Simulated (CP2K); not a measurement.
**CH7AlSSi (SMILES [CH3][AlH][SiH2]S) at GFN2-xTB**

What is the vertical ionisation energy of CH7AlSSi at GFN2-xTB? 

The results are computed with CP2K 2026.2.

2 further runs of the same task are left out: 1 that didn't finish, 1 set aside as unsound or not needed.

## 1. The system as given

The species is CH7AlSSi (11 atoms), meant as a singlet with charge 0. SMILES: `[CH3][AlH][SiH2]S`. The shape comes from a force field and isn't a relaxed structure. This is one conformer, not always the lowest.

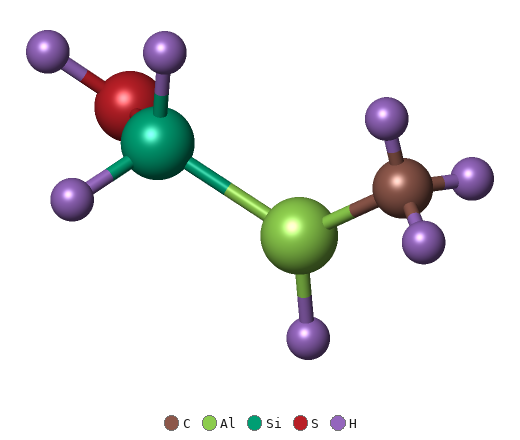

Viewed from a chosen angle; carbon brown, aluminium green, silicon teal, sulfur red, hydrogen purple.

## 2. Energy and gradient at GFN2-xTB

The input, qs.inp:

```
&FORCE_EVAL
  METHOD QS
  &DFT
    &QS
      METHOD XTB
      EPS_DEFAULT 1.0E-10
      &XTB
        GFN_TYPE TBLITE
        &TBLITE
          METHOD GFN2
        &END TBLITE
        CHECK_ATOMIC_CHARGES F
      &END XTB
    &END QS
    &POISSON
      PERIODIC NONE
      POISSON_SOLVER ANALYTIC
    &END POISSON
    &SCF
      SCF_GUESS ATOMIC
      EPS_SCF 1.0E-06
      MAX_SCF 150
      ADDED_MOS 8
      &DIAGONALIZATION
        ALGORITHM STANDARD
      &END DIAGONALIZATION
      &MIXING
        METHOD DIRECT_P_MIXING
        ALPHA 0.4
      &END MIXING
      &SMEAR ON
        METHOD FERMI_DIRAC
        ELECTRONIC_TEMPERATURE [K] 300
      &END SMEAR
    &END SCF
    &PRINT
      &MOMENTS
        PERIODIC F
        REFERENCE COM
        MAX_MOMENT 1
      &END MOMENTS
      &MO ON
        ENERGIES T
        OCCUPATION_NUMBERS T
        NDIGITS 6
        &EACH
          QS_SCF 0
        &END EACH
        ADD_LAST NUMERIC
      &END MO
      &HIRSHFELD OFF
      &END HIRSHFELD
    &END PRINT
  &END DFT
  &SUBSYS
    &CELL
      ABC 20.1 22.8 20.4
      PERIODIC NONE
    &END CELL
    &COORD
      C     -0.803900     2.075800    -0.082700
      Al    -0.022800     0.515800    -0.932600
      Si     0.741200    -1.233500     0.417400
      S     -0.196400    -3.033900    -0.062300
      H     -0.847600     1.995600     0.990900
      H     -0.274100     3.041400    -0.373300
      H     -1.870100     2.225900    -0.449600
      H      0.145200     0.435800    -2.526900
      H      0.542100    -0.882200     1.885400
      H      2.216700    -1.420900     0.227000
      H      0.435100    -3.777000     0.927300
    &END COORD
    &TOPOLOGY
      &CENTER_COORDINATES
      &END CENTER_COORDINATES
    &END TOPOLOGY
  &END SUBSYS
  &PRINT
    &FORCES ON
    &END FORCES
  &END PRINT
&END FORCE_EVAL

&GLOBAL
  PROJECT qs
  RUN_TYPE ENERGY_FORCE
  PRINT_LEVEL MEDIUM
&END GLOBAL
```

The run is started by

```bash
$ OMP_NUM_THREADS=1 cp2k.psmp qs.inp > qs.out
```

The log of the run:

```text
CP2K| version string:                                       CP2K version 2026.2
[...]
 GLOBAL| Method name                                                        CP2K
[...]
 GLOBAL| Run type                                                   ENERGY_FORCE
[...]
                             - Atoms:                                         11
[...]
                             - Spherical basis functions:                     38
[...]
 Number of electrons:                                                         24
[...]
  *** SCF run converged in    18 steps ***
[...]
  Fermi energy:                                                -0.26368566801908
[...]
 TB_DIPOLE| Moment [Debye]          0.68694374       1.82290263       1.74798175
 TB_DIPOLE| Derivative [a.u.]       0.00000000       0.00000000       0.00000000
[...]
 ENERGY| Total FORCE_EVAL ( QS ) energy [hartree]            -11.734026197837228
 FORCES| Atomic forces [hartree/bohr]
 FORCES|   Atom     x               y               z               |f|
 FORCES|      1 -1.35056573E-02  2.58532825E-02 -2.35490237E-02   3.74880183E-02
 FORCES|      2 -1.77670492E-03  8.55437248E-03 -2.38859456E-02   2.54336856E-02
 FORCES|      3  2.28383240E-02  1.88142847E-02  1.68671181E-02   3.40597420E-02
 FORCES|      4  5.06965856E-05 -3.56572203E-02  1.50864021E-02   3.87174309E-02
 FORCES|      5 -1.98994744E-04  3.50444000E-03  1.05871595E-02   1.11538623E-02
 FORCES|      6 -1.00390256E-02 -1.71800578E-02  9.16438257E-03   2.19071297E-02
 FORCES|      7  1.70027773E-02 -1.17669719E-03  7.98790671E-03   1.88224787E-02
 FORCES|      8 -1.09794989E-03 -2.53371862E-04  7.39304425E-03   7.47842193E-03
 FORCES|      9  2.32542929E-03 -7.58223667E-03 -8.79614805E-03   1.18435702E-02
 FORCES|     10 -4.68786235E-03 -3.93390662E-03  5.62039526E-03   8.30906238E-03
 FORCES|     11 -1.09110323E-02  9.05711077E-03 -1.64752912E-02   2.17374585E-02
 FORCES| Sum     1.40512602E-16 -4.33680869E-17  2.11636264E-16
 FORCES| Total atomic force                                       2.57710090E-16
[...]
```

Wall time 0.24 s (1 thread of Arm Neoverse V2, shared host).

## 3. The doublet cation at the same level

The input, job.inp:

```
&GLOBAL
 PROJECT_NAME job
 RUN_TYPE ENERGY_FORCE
 PRINT_LEVEL MEDIUM
&END
&FORCE_EVAL
 METHOD Quickstep
 &DFT
  CHARGE 1
  MULTIPLICITY 2
  UKS T
  &QS
   METHOD XTB
   EPS_DEFAULT 1.0E-10
   &XTB
    GFN_TYPE TBLITE
    &TBLITE
     METHOD GFN2
    &END
    CHECK_ATOMIC_CHARGES F
   &END
  &END
  ! cluster boundary conditions
  &POISSON
   PERIODIC NONE
   POISSON_SOLVER ANALYTIC
  &END
  &SCF
   SCF_GUESS ATOMIC
   EPS_SCF 1.0E-06
   MAX_SCF 150
   ADDED_MOS 8
   &DIAGONALIZATION
    ALGORITHM STANDARD
   &END
   &MIXING
    METHOD DIRECT_P_MIXING
    ALPHA 0.4
   &END
  &END
  ! extra output
  &PRINT
   &MOMENTS
    PERIODIC F
    REFERENCE COM
    MAX_MOMENT 1
   &END
   &MO ON
    ENERGIES T
    OCCUPATION_NUMBERS T
    NDIGITS 6
    &EACH
     QS_SCF 0
    &END
    ADD_LAST NUMERIC
   &END
   &HIRSHFELD OFF
   &END
  &END
 &END
 &SUBSYS
  ! box in angstrom
  &CELL
   ABC [angstrom] 20.1 22.8 20.4
   PERIODIC NONE
  &END
  &COORD
   C     -0.803900     2.075800    -0.082700
   Al    -0.022800     0.515800    -0.932600
   Si     0.741200    -1.233500     0.417400
   S     -0.196400    -3.033900    -0.062300
   H     -0.847600     1.995600     0.990900
   H     -0.274100     3.041400    -0.373300
   H     -1.870100     2.225900    -0.449600
   H      0.145200     0.435800    -2.526900
   H      0.542100    -0.882200     1.885400
   H      2.216700    -1.420900     0.227000
   H      0.435100    -3.777000     0.927300
  &END
  &TOPOLOGY
   &CENTER_COORDINATES
   &END
  &END
 &END
 ! extra output
 &PRINT
  &FORCES ON
  &END
 &END
&END
```

The run is started by

```bash
$ OMP_NUM_THREADS=1 cp2k.psmp -i job.inp -o job.out
```

The log of the run:

```text
CP2K| version string:                                       CP2K version 2026.2
[...]
 GLOBAL| Method name                                                        CP2K
[...]
 GLOBAL| Run type                                                   ENERGY_FORCE
[...]
                             - Atoms:                                         11
[...]
                             - Spherical basis functions:                     38
[...]
 Number of electrons:                                                         12
[...]
  *** SCF run converged in    28 steps ***
[...]
  Fermi energy:                                                -0.55135385911870
[...]
 TB_DIPOLE| Moment [Debye]          1.27706690       2.94173844       2.17072025
 TB_DIPOLE| Derivative [a.u.]       0.00000000       0.00000000       0.00000000
[...]
 ENERGY| Total FORCE_EVAL ( QS ) energy [hartree]            -11.279269531089223
 FORCES| Atomic forces [hartree/bohr]
 FORCES|   Atom     x               y               z               |f|
 FORCES|      1 -1.48336947E-02  2.67826191E-02 -1.77641137E-02   3.53964818E-02
 FORCES|      2 -7.58348328E-03  2.64672008E-02 -3.68702774E-02   4.60156419E-02
 FORCES|      3  2.94286306E-02 -1.58773502E-02  3.65989819E-02   4.95743888E-02
 FORCES|      4 -3.84842978E-03 -2.78369787E-02  6.21672981E-03   2.87811661E-02
 FORCES|      5  4.69126010E-04  1.73569579E-03  1.25543415E-02   1.26824370E-02
 FORCES|      6 -8.18726072E-03 -1.91367847E-02  7.15535790E-03   2.20101548E-02
 FORCES|      7  1.73243640E-02 -3.52640575E-03  6.00049498E-03   1.86701651E-02
 FORCES|      8  8.72011471E-04 -6.02424879E-03  1.17496965E-02   1.32328132E-02
 FORCES|      9 -8.27297005E-04  2.10902824E-03 -9.94979874E-03   1.02044557E-02
 FORCES|     10 -3.02006211E-03  4.93937912E-03 -2.05696699E-03   6.14405033E-03
 FORCES|     11 -9.79390442E-03  1.03678450E-02 -1.36344457E-02   1.97309626E-02
 FORCES| Sum     4.33680869E-17 -1.56125113E-17 -1.85615412E-16
 FORCES| Total atomic force                                       1.91252772E-16
[...]
```

Wall time 0.28 s (1 thread of Arm Neoverse V2, shared host).

## 4. What came out

At GFN2-xTB:

| quantity | value |
| --- | --- |
| singlet CH7AlSSi: total energy | -11.73403 Eh |
| singlet CH7AlSSi: dipole moment (from atomic charges alone) | 2.62 D |
| singlet CH7AlSSi: HOMO energy | -9.85 eV |
| singlet CH7AlSSi: LUMO energy | -6.28 eV |
| singlet CH7AlSSi: HOMO–LUMO gap | 3.57 eV |
| singlet CH7AlSSi: largest force on an atom | 1.991 eV/Å |
| doublet cation: total energy | -11.27927 Eh |
| doublet cation: HOMO energy (highest over α and β) | -15.12 eV |
| doublet cation: LUMO energy (lowest over α and β) | -14.89 eV |
| doublet cation: largest force on an atom | 2.549 eV/Å |
| vertical ionisation energy (to the doublet cation) | 12.375 eV |

Removing an electron at fixed nuclei costs 12.37 eV (285 kcal/mol). The largest force (singlet CH7AlSSi) is 1.99 eV/Å: the shape isn't a stationary point for this species at this level. No empirical shift is applied, and without it xTB methods put this difference several eV too high. The dipole (singlet CH7AlSSi) comes from point charges on the atoms alone, without atomic dipoles, so it is partial.
